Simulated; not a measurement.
System: Sr₂VBr₂O₂, space group I4/mmm (No. 139), 7 atoms in the cell, a structure borrowed from another compound.

```cif
data_structure
_symmetry_space_group_name_H-M 'P 1'
_symmetry_Int_Tables_number 1
_cell_length_a 3.9486
_cell_length_b 3.9486
_cell_length_c 8.9250
_cell_angle_alpha 77.220
_cell_angle_beta 77.220
_cell_angle_gamma 90.000
_cell_volume 132.17
loop_
_atom_site_label
_atom_site_type_symbol
_atom_site_fract_x
_atom_site_fract_y
_atom_site_fract_z
_atom_site_occupancy
Sr1 Sr 0.39500 0.39500 0.21000 1
Sr2 Sr 0.60500 0.60500 0.79000 1
V1 V 0.00000 0.00000 0.00000 1
O1 O 0.50000 0.00000 0.00000 1
O2 O 0.00000 0.50000 0.00000 1
Br1 Br 0.14700 0.14700 0.70600 1
Br2 Br 0.85300 0.85300 0.29400 1
```

DFT with r2SCAN, PAW plane waves, spin-polarised, 5×5×5 k mesh, 500 eV cutoff.

What Bader charges does it give?

The Bader charges are V +1.55 e, Sr +1.49 e, Br −0.85 e and O −1.42 e. Summed over the cell, Sr gives up most (3.0 e) and O takes most (2.8 e). The largest moments sit on V, up to 2.3 μB; the cell's net moment is 2.9 μB.

The structure was built from a prototype or by substitution, so it need not be a known phase. The atoms aren't at rest in this cell (largest force 2.4 eV/Å), so the relaxed material can differ. The cell is at 13 GPa in this functional.

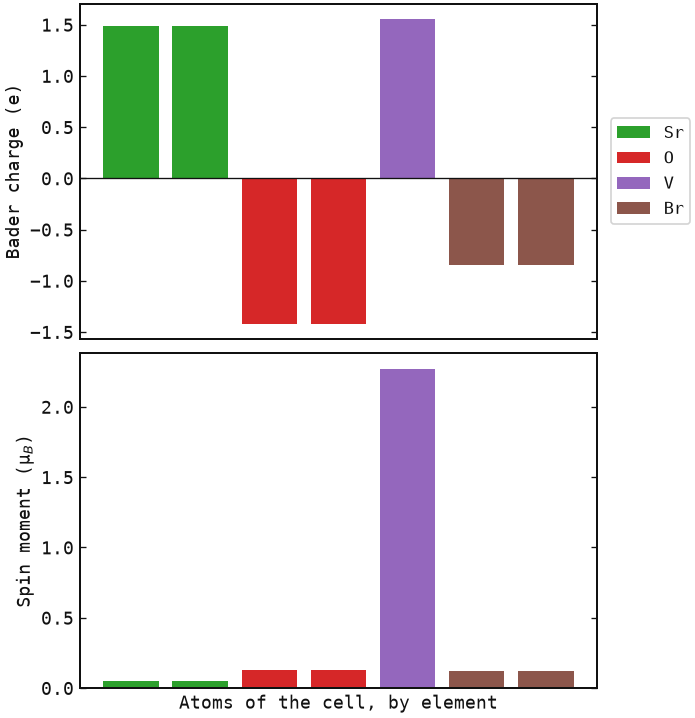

Bader charges of the atoms (positive: electrons lost), with their spin moments below.

The run behind this (7 atoms in its input) needed 5.5 min of wall time on one thread (processor not recorded). The program was a development build.
